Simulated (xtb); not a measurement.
## Run report: C$_{5}$H$_{4}$Cl$_{4}$V, geometry relaxation (part 1 of 4)

System: C$_{5}$H$_{4}$Cl$_{4}$V (V(C5H4Cl)Cl3), multiplicity 2, SMILES Cl[c-]12->[V+]345([Cl])([Cl])([Cl])<-[cH]([cH]->3[cH]->41)[cH]->52.
Method: GFN2-xTB (xtb 6.7.1).

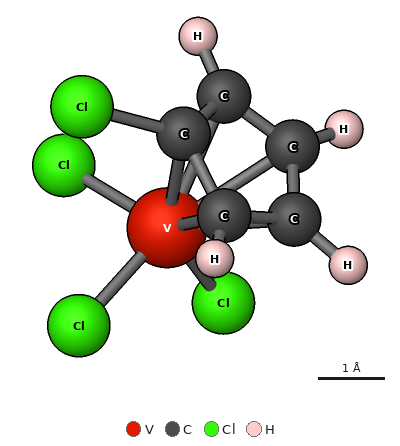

The structure as given in the input (ball-and-stick view, seen on its broad side). Sticks mark near contacts. Bond lengths as drawn: Cl–V 2.09 to 2.18 Å, C–C 1.31 to 1.47 Å, C–Cl 1.80 Å, C–H 0.93 to 1.11 Å and C–V 2.14 to 2.29 Å.

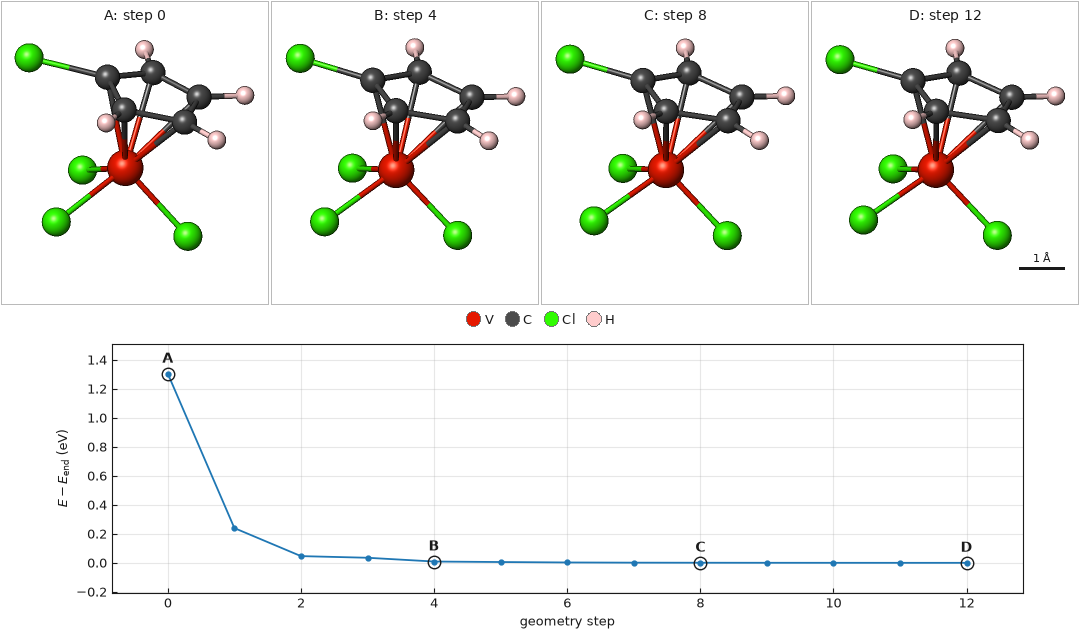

Frames of the relaxation (ball-and-stick view, seen at a tilt) above the curves, on which the letters mark them (steps are counted from 0).

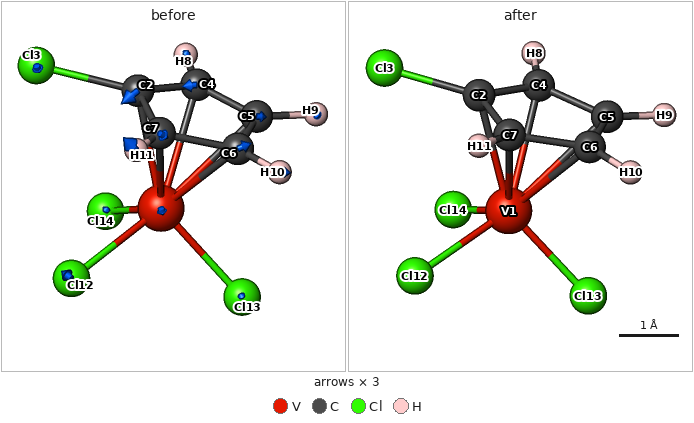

Before (left) and after (right) the relaxation, at one scale (ball-and-stick view, seen at a tilt). The blue arrows give the displacements, magnified 3 times. After 12 geometry steps the energy has fallen by 1.304 eV. The largest moves after the best rigid fit, 0.14 Å, are those of C2 and H11. By element the largest moves are H 0.14 Å, C 0.14 Å, Cl 0.09 Å, V 0.05 Å. Among the contacts that change: C7–H11 0.930 → 1.081 Å, V1–C6 2.235 → 2.342 Å, C4–C5 1.310 → 1.411 Å, C2–Cl3 1.800 → 1.702 Å. Among the angles that change: C2–C7–H11 138.5° → 125.5°, Cl3–C2–C7 114.4° → 125.3°, C5–C4–H8 136.9° → 127.0°. (Atoms are counted from 1 in the order of the input.)

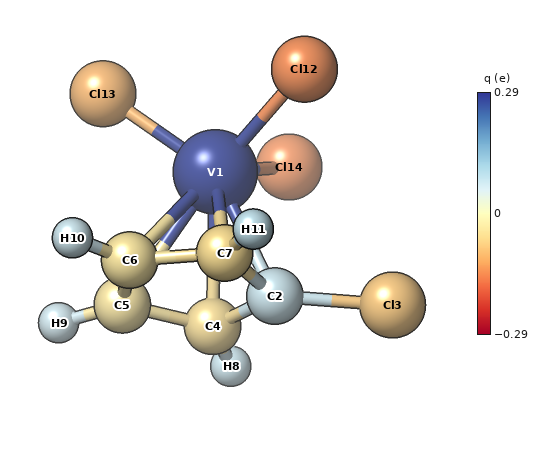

Mulliken charges, as the colour of each atom (ball-and-stick view, seen at a tilt; atoms are numbered from 1 in the order of the input). By element: V +0.28, C −0.06 to +0.08, Cl −0.15 to −0.08 and H +0.07 to +0.08 e.

The input that produced these results follows, with the program's output.

**The input (coord)**
```
$coord
      0.097472073508      0.056257146730     -2.081741196149  v
      0.779228567489     -1.795504380052      1.449363245804  c
      2.696450207229     -4.587820393583      1.132323893876  cl
     -1.803743585955     -1.485438117523      1.353573028547  c
     -2.106893450868      0.964686289360      1.534344229629  c
      0.162818802898      2.273510603276      1.511497440782  c
      2.210280367146      0.574457844625      1.503409412969  c
     -2.998144983025     -3.128006962309      1.298317436663  h
     -4.007636678800      1.827686415954      1.759278330243  h
      0.354758285376      4.286465768489      1.847849793704  h
      3.886165083509      1.100784364856      1.496587501659  h
      3.598303102945      0.040232269193     -4.093902676389  cl
     -1.604358582546      3.020576032124     -4.054917626438  cl
     -1.382088995768     -3.064795623441     -4.328927914509  cl
$end
```

**File .CHRG**
```
0
```

**File .UHF**
```
1
```

**File detailed.inp**
```
$opt
   engine=lbfgs
$end
```

Command:
```bash
xtb coord --input detailed.inp --opt normal --parallel 1 > run.log
```

**Output**
```
* xtb version 6.7.1
   ID    Z sym.   atoms
    1   23 v      1
    2    6 c      2, 4-7
    3   17 cl     3, 12-14
    4    1 h      8-11

           -------------------------------------------------
          |                Calculation Setup                |
           -------------------------------------------------

          program call               : xtb coord --input detailed.inp --opt normal --parallel 1
          coordinate file            : coord
          omp threads                :                     1

           -------------------------------------------------
          |                 G F N 2 - x T B                 |
           -------------------------------------------------

      * Hamiltonian:
        H0-scaling (s, p, d)           1.850000    2.230000    2.230000
        zeta-weighting                 0.500000
      * Dispersion:
        s8                             2.700000
        a1                             0.520000
        a2                             5.000000
        s9                             5.000000
      * Repulsion:
        kExp                           1.500000    1.000000
        rExp                           1.000000
      * Coulomb:
        alpha                          2.000000
        third order                    shell-resolved
        anisotropic                    true
        a3                             3.000000
        a5                             4.000000
        cn-shift                       1.200000
        cn-exp                         4.000000
        max-rad                        5.000000

          ...................................................
          :                      SETUP                      :
          :.................................................:
          :  # basis functions                  74          :
          :  # atomic orbitals                  69          :
          :  # shells                           29          :
          :  # electrons                        57          :
          :  max. iterations                   250          :
          :  Hamiltonian                  GFN2-xTB          :
          :  restarted?                      false          :
          :  GBSA solvation                  false          :
          :  PC potential                    false          :
          :  electronic temp.          300.0000000     K    :
          :  accuracy                    1.0000000          :
          :  -> integral cutoff          0.2500000E+02      :
          :  -> integral neglect         0.1000000E-07      :
          :  -> SCF convergence          0.1000000E-05 Eh   :
          :  -> wf. convergence          0.1000000E-03 e    :
          :  Broyden damping             0.4000000          :
          :  net charge                          0          :
          :  unpaired electrons                  1          :
          ...................................................

 iter      E             dE          RMSdq      gap      omega  full diag
   1    -27.4545705 -0.274546E+02  0.203E+01    0.31       0.0  T
   2    -25.2497654  0.220481E+01  0.208E+01    0.13       1.0  T
   3    -30.2412434 -0.499148E+01  0.127E+01    0.64       1.0  T
   4    -32.9328320 -0.269159E+01  0.690E+00    0.19       1.0  T
   5    -33.2222197 -0.289388E+00  0.506E+00    0.16       1.0  T
   6    -33.2298372 -0.761751E-02  0.305E+00    0.19       1.0  T
   7    -33.1940553  0.357820E-01  0.276E+00    0.11       1.0  T
   8    -33.2189330 -0.248777E-01  0.222E+00    0.12       1.0  T
   9    -33.2777481 -0.588151E-01  0.513E-01    0.15       1.0  T
  10    -33.2806955 -0.294740E-02  0.186E-01    0.15       1.0  T
  11    -33.2805435  0.152014E-03  0.149E-01    0.15       1.0  T
  12    -33.2807543 -0.210842E-03  0.980E-02    0.15       1.0  T
  13    -33.2807463  0.800082E-05  0.111E-01    0.16       1.0  T
  14    -33.2807399  0.646830E-05  0.886E-02    0.16       1.0  T
  15    -33.2808255 -0.856536E-04  0.261E-02    0.16       1.0  T
  16    -33.2808280 -0.250047E-05  0.139E-02    0.16       1.9  T
  17    -33.2808259  0.211263E-05  0.149E-02    0.16       1.8  T
  18    -33.2808285 -0.264987E-05  0.101E-02    0.16       2.7  T
  19    -33.2808292 -0.675567E-06  0.375E-03    0.16       7.1  T
  20    -33.2808290  0.217878E-06  0.514E-03    0.16       5.2  T
  21    -33.2808292 -0.244600E-06  0.375E-03    0.16       7.1  T
  22    -33.2808294 -0.100549E-06  0.112E-03    0.16      23.9  T
  23    -33.2808293  0.239879E-07  0.194E-03    0.16      13.8  T
  24    -33.2808294 -0.416910E-07  0.338E-04    0.16      79.2  T
  25    -33.2808294 -0.596302E-09  0.149E-04    0.16     178.9  T

   *** convergence criteria satisfied after 25 iterations ***

         #    Occupation            Energy/Eh            Energy/eV
      -------------------------------------------------------------
         1        2.0000           -1.0927197             -29.7344
       ...           ...                  ...                  ...
        23        2.0000           -0.4468356             -12.1590
        24        2.0000           -0.4380183             -11.9191
        25        2.0000           -0.4368914             -11.8884
        26        2.0000           -0.4299062             -11.6983
        27        2.0000           -0.4215928             -11.4721
        28        2.0000           -0.4055351             -11.0352
        29        0.9551           -0.3642600              -9.9120 (HOMO)
        30        0.0449           -0.3584512              -9.7540 (LUMO)
        31        0.0000           -0.3517650              -9.5720
        32                         -0.2831483              -7.7049
        33                         -0.2789049              -7.5894
        34                         -0.2096246              -5.7042
       ...                                ...                  ...
        69                          1.6137927              43.9135
      -------------------------------------------------------------
                  HL-Gap            0.0058087 Eh            0.1581 eV
             Fermi-level           -0.3731273 Eh          -10.1533 eV

 SCC (total)                   0 d,  0 h,  0 min,  0.062 sec
 SCC setup                      ...        0 min,  0.000 sec (  0.319%)
 Dispersion                     ...        0 min,  0.000 sec (  0.183%)
 classical contributions        ...        0 min,  0.000 sec (  0.061%)
 integral evaluation            ...        0 min,  0.006 sec ( 10.333%)
 iterations                     ...        0 min,  0.042 sec ( 66.959%)
 molecular gradient             ...        0 min,  0.013 sec ( 21.028%)
 printout                       ...        0 min,  0.001 sec (  1.068%)

         :::::::::::::::::::::::::::::::::::::::::::::::::::::
         ::                     SUMMARY                     ::
         :::::::::::::::::::::::::::::::::::::::::::::::::::::
         :: total energy             -32.974290467114 Eh    ::
         :: gradient norm              0.314419836997 Eh/a0 ::
         :: HOMO-LUMO gap              0.158063515576 eV    ::
         ::.................................................::
         :: SCC energy               -33.280750746474 Eh    ::
         :: -> isotropic ES            0.019179287277 Eh    ::
         :: -> anisotropic ES         -0.003036918747 Eh    ::
         :: -> anisotropic XC          0.003181650385 Eh    ::
         :: -> dispersion             -0.018637521167 Eh    ::
         :: repulsion energy           0.306460279360 Eh    ::
         :: add. restraining           0.000000000000 Eh    ::
         :: total charge              -0.000000000004 e     ::
         :::::::::::::::::::::::::::::::::::::::::::::::::::::

      -----------------------------------------------------------
     |                       L-ANC optimizer                     |
      -----------------------------------------------------------
          low memory version by Sebastian Ehlert

          ...................................................
          :                      SETUP                      :
          :.................................................:
          :   energy convergence        0.5000000E-05 Eh    :
          :   grad. convergence         0.1000000E-02 Eh/a0 :
          :   optimization log               true           :
          :   writing optlog all                1     steps :
          :   Hessian reset                    20     steps :
          :   maximium step len.        1.0000000     a0    :
          :   LBFGS images                     20           :
          ...................................................
 * calculating model hessian...
Using Lindh-Hessian (1995)
 Shifting diagonal of input Hessian by    1.2136408118531108E-002
 Lowest  eigenvalues of input Hessian
    0.010000    0.012123    0.000000    0.000000    0.000000    0.000000
    0.000000    0.000000    0.013054    0.013483    0.015639    0.015951
    0.027944    0.038639    0.045300    0.047480    0.054974    0.062349
 Highest eigenvalues
    1.101147    1.607884    1.747525    1.947723    1.999473    2.145874

........................................................................
.............................. CYCLE    1 ..............................
........................................................................

 iter      E             dE          RMSdq      gap      omega  full diag
   1    -33.2722630 -0.332723E+02  0.565E-01    0.21       0.0  T
   2    -33.2725410 -0.278052E-03  0.492E-01    0.21       1.0  T
   3    -33.2723480  0.192995E-03  0.321E-01    0.20       1.0  T
   4    -33.2631727  0.917537E-02  0.717E-01    0.21       1.0  T
   5    -33.2724528 -0.928016E-02  0.135E-01    0.20       1.0  T
   6    -33.2727453 -0.292468E-03  0.333E-02    0.20       1.0  T
   7    -33.2727478 -0.250310E-05  0.219E-02    0.20       1.2  T
   8    -33.2727503 -0.247805E-05  0.121E-02    0.21       2.2  T
   9    -33.2727508 -0.525532E-06  0.105E-02    0.21       2.6  T
  10    -33.2727511 -0.332703E-06  0.549E-03    0.21       4.9  T
  11    -33.2727513 -0.120695E-06  0.322E-03    0.21       8.3  T
  12    -33.2727513 -0.575628E-07  0.193E-03    0.21      13.9  T
  13    -33.2727513 -0.196023E-07  0.170E-03    0.21      15.8  T
  14    -33.2727513 -0.103004E-07  0.754E-04    0.21      35.5  T
  15    -33.2727513 -0.170798E-08  0.394E-04    0.21      67.8  T
     SCC iter.                  ...        0 min,  0.025 sec
     gradient                   ...        0 min,  0.012 sec
 * total energy  :   -33.0134052 Eh     change       -0.3911477E-01 Eh
   gradient norm :     0.0905517 Eh/a0  converged?    E=F G=F D=F
   step length   :     0.2638951 a0

........................................................................
.............................. CYCLE    2 ..............................
........................................................................

 iter      E             dE          RMSdq      gap      omega  full diag
   1    -33.2715944 -0.332716E+02  0.613E-01    0.32       0.0  T
   2    -33.2715538  0.405672E-04  0.433E-01    0.32       1.0  T
   3    -33.2657856  0.576820E-02  0.592E-01    0.32       1.0  T
   4    -33.2690794 -0.329375E-02  0.387E-01    0.31       1.0  T
   5    -33.2717916 -0.271225E-02  0.822E-02    0.32       1.0  T
   6    -33.2718338 -0.421715E-04  0.452E-02    0.32       1.0  T
   7    -33.2718383 -0.451701E-05  0.261E-02    0.32       1.0  T
   8    -33.2718419 -0.362099E-05  0.160E-02    0.32       1.7  T
   9    -33.2718429 -0.963204E-06  0.126E-02    0.32       2.1  T
  10    -33.2718437 -0.823074E-06  0.650E-03    0.32       4.1  T
  11    -33.2718438 -0.142455E-06  0.397E-03    0.32       6.7  T
  12    -33.2718439 -0.687522E-07  0.259E-03    0.32      10.3  T
  13    -33.2718440 -0.370526E-07  0.133E-03    0.32      20.1  T
  14    -33.2718440 -0.771847E-08  0.860E-04    0.32      31.1  T
  15    -33.2718440 -0.211855E-08  0.537E-04    0.32      49.8  T
     SCC iter.                  ...        0 min,  0.023 sec
     gradient                   ...        0 min,  0.013 sec
 * total energy  :   -33.0205059 Eh     change       -0.7100619E-02 Eh
   gradient norm :     0.0258875 Eh/a0  converged?    E=F G=F D=F
   step length   :     0.2833300 a0

........................................................................
.............................. CYCLE    3 ..............................
........................................................................
```

Cost: the xtb run behind this (14 atoms in its input) took 0.59 s of wall time on one thread of Intel Xeon at 2.7 GHz. The host was shared with other jobs, which can slow a run.
